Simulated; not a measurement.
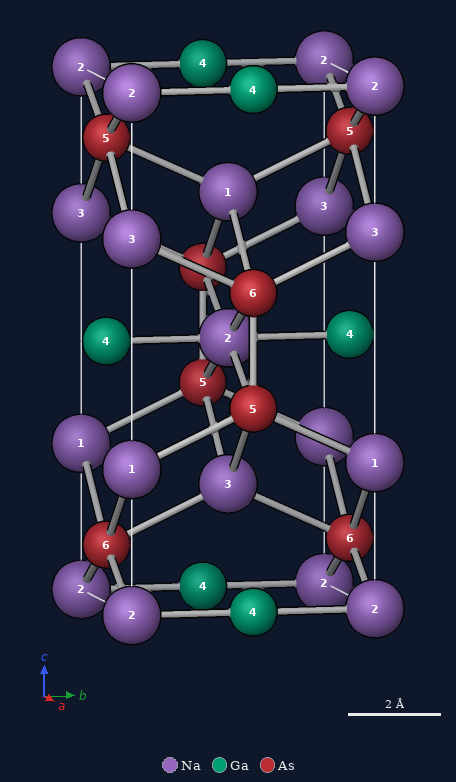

Figure 1. The structure (ball-and-stick view of the cell 2 times as large as that of the calculation, set on its symmetry axes, seen slightly off an axis; atoms are numbered from 1 in the order of the input).

# Na3GaAs2: single-point calculation

The run: single-point calculation of Na3GaAs2 (6 atoms in the cell). Method and program: DFT, r2SCAN+rVV10, plane waves, PAW, no spin polarisation.

The structure was built on a prototype by a generator; it need not be a known phase. The geometry comes from this level: r2scan-rvv10. Figures and captions count atoms from 1; the log counts them from 0 in places.

**Input**
```yaml
crystal:
  lattice:
    - [-2.431474734, 2.7158200982, 5.7266968633]
    - [2.431474734, -2.7158200982, 5.7266968633]
    - [2.431474734, 2.7158200982, -5.7266968633]
  atoms:
    - { symbol: Na, position: [0.279531715, 0.279531715, 0.0] }
    - { symbol: Na, position: [0.0, 0.0, 0.0] }
    - { symbol: Na, position: [0.720468285, 0.720468285, 0.0] }
    - { symbol: Ga, position: [0.5, 0.0, 0.5] }
    - { symbol: As, position: [0.8894338912, 0.3894338912, 0.5] }
    - { symbol: As, position: [0.1105661088, 0.6105661088, 0.5] }
kpoints:
  mp_grid: { grid: [8, 8, 8] }
  band_path:
    path:
      - [0.0, 0.0, 0.0]
      - [0.5, 0.5, -0.5]
      - [0.2950682963, 0.7049317037, -0.2950682963]
      - [-0.2950682963, 0.2950682963, 0.2950682963]
      - [0.3062255374, -0.3062255374, 0.3062255374]
      - [0.6937744626, 0.3062255374, -0.3062255374]
      - [0.0, 0.5, 0.0]
      - [0.25, 0.25, 0.25]
      - [0.5, 0.0, 0.0]
    npoints: 1
hamiltonian:
  xc: r2scan
  dispersion: rvv10
scf:
  occupations: { method: fermi_dirac, width: 0.03 }
  n_extra_bands: 5
output:
  forces: true
  stress: true
  eigenvalues: true
```

Run as:
```bash
dft run input.yaml --threads 2 --pin off --max-ram 2211MiB --backend cpu --events-out ev --progress --plain --runs-dir out
```

**What the program printed**
```
scf.n_extra_bands = 5 over 35 filled bands (N_el = 70.0): the run solves 40 bands
Engine: dft, aarch64-unknown-linux-gnu
Pseudopotentials: kind: paw
Pseudopotential: Na, paw, valence charge 9, recommended cutoff 500 eV (meta_gga), Na.paw
Pseudopotential: Ga, paw, valence charge 13, recommended cutoff 500 eV (meta_gga), Ga.paw
Pseudopotential: As, paw, valence charge 15, recommended cutoff 500 eV (meta_gga), As.paw
Functional definition: r2SCAN+rVV10
  parameter k0 = 0.174
  parameter k1 = 0.065
  parameter a1 = 4.9479
  exchange = r2scan_x(k0 = k0, k1 = k1, a1 = a1)
  correlation = r2scan_c + rvv10(11.95, 0.0093)
Crystal: 6 atoms, lattice volume = 151.264 Å³
Basis set: ecut = 500 eV, 3845 PW (Γ), exchange–correlation on 240×240×240 points (64 copies of the dense FFT grid, shifted against one another)
Bands: 40, of which v1, the nominal top of the filled ones, is band 35 counted from 1 (34 counted from 0)
Symmetry: 8 space group operations
Space group: Immm (ITA 71), of the structure as read, at distance tolerance 5.3e-5 Å
k-points: 95 of 512
Non-local potential: Na, projectors of the file, l = 0: 3, l = 1: 2, l = 2: 1
Non-local potential: Ga, projectors of the file, l = 0: 2, l = 1: 2, l = 2: 3, l = 3: 1
Non-local potential: As, projectors of the file, l = 0: 2, l = 1: 2, l = 2: 3, l = 3: 1
PAW form: soft (Blöchl's): semilocal exchange-correlation on the pseudo side does not see the compensation charge
rVV10 density: all electrons in the spheres
PAW frozen core: Na, regenerated for the run's functional (the file was generated under x = pbe(κ = 0.804, μ = 0.2195149727645171), c = pbe(β = 0.06672455060314922))
PAW frozen core: Ga, regenerated for the run's functional (the file was generated under x = pbe(κ = 0.804, μ = 0.2195149727645171), c = pbe(β = 0.06672455060314922))
PAW frozen core: As, regenerated for the run's functional (the file was generated under x = pbe(κ = 0.804, μ = 0.2195149727645171), c = pbe(β = 0.06672455060314922))
PAW one-centre angular grid: Na, 302 points (default); XC on 339 of its mesh's 2595 points in the sphere
PAW one-centre angular grid: Ga, 590 points (default); XC on 160 Gauss nodes
PAW one-centre angular grid: As, 590 points (default); XC on 160 Gauss nodes
Initial density: superposition of atomic densities (neutral atoms: chi_scale 0, normalization atom), corrected by the library's trained network
Initial wavefunctions: pseudopotential atomic-orbital guess
Functional: x = r2scan, c = r2scan + rvv10(b = 11.95, C = 0.0093); τ floored in thin density (d = 2e-4 eV/Å³)
SCF iter   1: F=—  HF=-17980.761918 eV  |F-HF|=—  |Δ(HF+E_count)|=         —  Δρ=8.85e-3  dr2=2.48e-1  dr2_τ=6.25e-3  ethr=1.77e-3  ⟨swp⟩=6.4  Hψ=13356  notcnv=0
preconditioner: auto → Kerker (q_TF=auto, 2.399 Å⁻¹)  [metal: Δε(μ)=0.024 eV  Ē_g=6.818 eV  σ=0.030 eV  W_gap=0.19  n_scr=34 (ndim 8)  ℏωp=12.1 eV  f_vac=0.011  D(μ)=0.52/eV (n_scr^D=0)]
SCF iter   2: F=—  HF=-17980.743206 eV  |F-HF|=—  |Δ(HF+E_count)|=   1.87e-2  Δρ=4.08e-3  dr2=7.92e-2  dr2_τ=1.07e-3  ethr=3.54e-4  ⟨swp⟩=3.7  Hψ=8151  notcnv=0  defer=23
preconditioner: auto → LDOS  [metal: Δε(μ)=0.018 eV  Ē_g=6.761 eV  σ=0.030 eV  W_gap=0.15  n_scr=34 (ndim 8)  ℏωp=12.1 eV  f_vac=0.011  D(μ)=1.09/eV (n_scr^D=2)  β→1.0]
SCF iter   3: F=—  HF=-17980.738512 eV  |F-HF|=—  |Δ(HF+E_count)|=   4.69e-3  Δρ=1.98e-3  dr2=7.83e-3  dr2_τ=9.08e-5  ethr=1.13e-4  ⟨swp⟩=3.0  Hψ=7675  notcnv=0  defer=23
SCF iter   4: F=—  HF=-17980.732875 eV  |F-HF|=—  |Δ(HF+E_count)|=   5.64e-3  Δρ=4.14e-4  dr2=2.66e-4  dr2_τ=4.63e-6  ethr=1.12e-5  ⟨swp⟩=2.5  Hψ=8129  notcnv=0  defer=13
SCF iter   5: F=—  HF=-17980.732868 eV  |F-HF|=—  |Δ(HF+E_count)|=   6.51e-6  Δρ=1.71e-4  dr2=3.66e-5  dr2_τ=7.41e-7  ethr=3.80e-7  ⟨swp⟩=2.0  Hψ=5039  notcnv=0  defer=13
SCF iter   6: F=—  HF=-17980.732841 eV  |F-HF|=—  |Δ(HF+E_count)|=   2.74e-5  Δρ=4.73e-5  dr2=3.31e-6  dr2_τ=8.94e-8  ethr=5.23e-8  ⟨swp⟩=2.0  Hψ=6835  notcnv=0  defer=13
SCF iter   7: F=—  HF=-17980.732844 eV  |F-HF|=—  |Δ(HF+E_count)|=   3.56e-6  Δρ=1.56e-5  dr2=2.70e-7  dr2_τ=1.29e-8  ethr=4.73e-9  ⟨swp⟩=2.0  Hψ=5685  notcnv=0  defer=13
SCF iter   8: F=-17980.732845 eV  HF=-17980.732845 eV  |F-HF|=1.71e-8  |Δ(HF+E_count)|=   5.47e-7  Δρ=3.49e-6  dr2=2.06e-8  dr2_τ=5.71e-10  ethr=1.43e-10  ⟨swp⟩=6.2  Hψ=13985  notcnv=0
SCF 1 converged in 8 iterations: F = -17980.732845 eV  dr2 = 2.06e-8
  greatest PAW one-centre occupation: 1.000 electrons in one spin orbital (limit 2), on the Na atom at site 1 (counted from 0), in its partial waves of l = 0
```

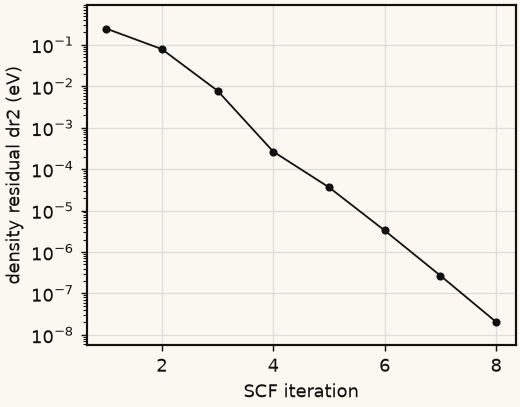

Figure 2. Convergence of the self-consistent field: density residual dr2 against the SCF iteration. The residual falls at every step.

```
NSCF: frozen V_eff on 9 k-points
SCF converged after 8 iterations
Free energy (F): -17980.732845 eV
Harris-Foulkes:  -17980.732845 eV  (|F-HF|=1.71e-8)
Internal energy: -17980.728181 eV  (E = F + TS)
E sigma→0 (E₀):  -17980.730513 eV
Entropy (-TS):   -0.004664 eV (-0.777 meV/atom)
Fermi energy:    5.146437 eV
--- Per-component energies (eV) ---
  E_band       = -1366.309476
  E_kinetic    = 680.530936
  E_local      = -10164.669591  (includes V_loc(G=0)·N_el)
  E_nonlocal   = -570.676315
  E_hartree    = 4590.535630
  E_xc         = -314.649547
  E_vxc        = -389.690457  (∫ρ·V_xc dr)
  E_paw        = -6494.544705  (= ΣΔE_a)
  E_vpaw       = -129.626695  (= ΣTr[D̂ρ^β])
  E_aug_tail   = -0.000025  (compensation charges beyond the density's cutoff)
  E_vtau       = 26.751301  (kinetic-family band-sum trace: ∫τ·v_τ [+ j·A + Jᵃ·Aᵃ] dr)
  E_ewald      = -5703.607877
  E_core_change = -3.646687  (= ΣΔE_core)
  E_smearing   = -0.004664  (= −TS)
  E_closure    = 0.000000  (closes the sum)
  Σ components = -17980.732845   (vs F -17980.732845, Δ=0.00e0)
--- Forces (eV/Å), atoms counted from 1 ---
  atom   1  Na     0.00000000     0.00000000    -0.00551464
  atom   2  Na     0.00000000     0.00000000    -0.00000000
  atom   3  Na     0.00000000     0.00000000     0.00551464
  atom   4  Ga     0.00000000     0.00000000    -0.00000000
  atom   5  As     0.00000000     0.00000000    -0.00644062
  atom   6  As     0.00000000     0.00000000     0.00644062
  max |Σ_I F_I| component: 2.60e-18 eV/Å
--- Stress (GPa, compression-positive) ---
       -0.005929       0.000000       0.000000
        0.000000      -0.067690       0.000000
        0.000000       0.000000       0.104058
  P = ⅓ Tr σ = 0.0101 GPa (0.101 kbar)
--- Band table (eV; the first three rows and the last of 95) ---
  k-point 0: bands = ["-49.3576", "-49.3402", "-49.3391", "-30.6231", "-30.5638", "-30.5444", "-30.5316", "-30.5275", "-30.5108", "-30.4454", "-30.4411", "-30.4410", "-30.4375", "-19.8963", "-19.8012", "-19.7776", "-19.7648", "-19.7630", "-19.7578", "-19.7557", "-19.7369", "-19.7356", "-11.3484", "-11.3213", "-11.2719", "-11.2379", "-11.2277", "-6.6639", "-3.8782", "-0.9637", "1.6383", "2.7112", "3.0873", "4.3744", "4.6189", "4.8905", "7.1905", "7.4139", "8.8523", "9.0569"]
  k-point 1: bands = ["-49.3575", "-49.3401", "-49.3392", "-30.6231", "-30.5638", "-30.5443", "-30.5316", "-30.5275", "-30.5108", "-30.4455", "-30.4411", "-30.4410", "-30.4375", "-19.8968", "-19.8008", "-19.7768", "-19.7665", "-19.7637", "-19.7584", "-19.7542", "-19.7371", "-19.7370", "-11.3472", "-11.3214", "-11.2718", "-11.2380", "-11.2274", "-6.6167", "-3.8812", "-1.0668", "1.7193", "2.7155", "3.2326", "4.0109", "4.3358", "5.6270", "6.2217", "7.2459", "8.7314", "9.5485"]
  k-point 2: bands = ["-49.3575", "-49.3399", "-49.3394", "-30.6231", "-30.5638", "-30.5442", "-30.5315", "-30.5275", "-30.5108", "-30.4456", "-30.4411", "-30.4410", "-30.4375", "-19.8979", "-19.7997", "-19.7759", "-19.7713", "-19.7650", "-19.7600", "-19.7495", "-19.7396", "-19.7373", "-11.3444", "-11.3218", "-11.2716", "-11.2383", "-11.2268", "-6.5033", "-3.8914", "-1.1786", "1.9476", "2.3730", "3.1756", "3.8263", "3.9653", "5.6644", "6.2289", "7.2370", "8.4939", "9.5804"]
  k-point 94: bands = ["-49.3575", "-49.3404", "-49.3390", "-30.6231", "-30.5638", "-30.5444", "-30.5315", "-30.5275", "-30.5107", "-30.4454", "-30.4410", "-30.4410", "-30.4375", "-19.8965", "-19.7954", "-19.7798", "-19.7673", "-19.7623", "-19.7581", "-19.7556", "-19.7387", "-19.7356", "-11.3485", "-11.3213", "-11.2718", "-11.2379", "-11.2278", "-6.5313", "-4.2299", "-1.0479", "2.3708", "2.6879", "2.8244", "4.7653", "5.1789", "5.2265", "7.2988", "7.3693", "7.5476", "8.3382"]
```

**Results in brief**

```csv
quantity,value
outcome,converged
space group (tolerance 0.01 Å),Immm (71)
electrons treated,70
free energy,−17980.7328 eV
Fermi energy,5.146 eV
band gap,none (metallic)
pressure,0.01 GPa
largest force (length of the vector),0.006 eV/Å
hardware,"2 threads of Arm Neoverse V2, 24 GiB of memory available, shared host"
wall time,47 s (CPU time 93 s)
peak memory,1.7 GiB
```
